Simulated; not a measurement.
# Where Br sits on Hf(0001)

Br atoms on one face of a Hf(0001) slab of four planes, one for every four atoms of the outermost plane. The atoms were relaxed with PBE. Deeper planes are drawn paler.

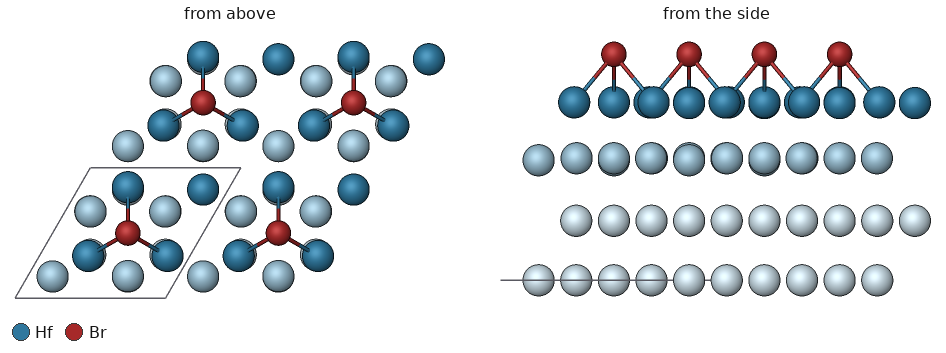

Each Br sits in a hollow between three atoms, 2.05 Å above the outermost plane of Hf, with Br–Hf distances of 2.82 Å. No atom of the second plane lies below it, which makes it the fcc hollow. Whether another site would be lower in energy isn't told by this run.

Run time: 7.4 min on 4 threads of Arm Neoverse V1, shared host (relaxation of atoms and DOS, PBE, Hf16Br, 17 atoms, k-mesh 6×6×1, cutoff 420 eV).
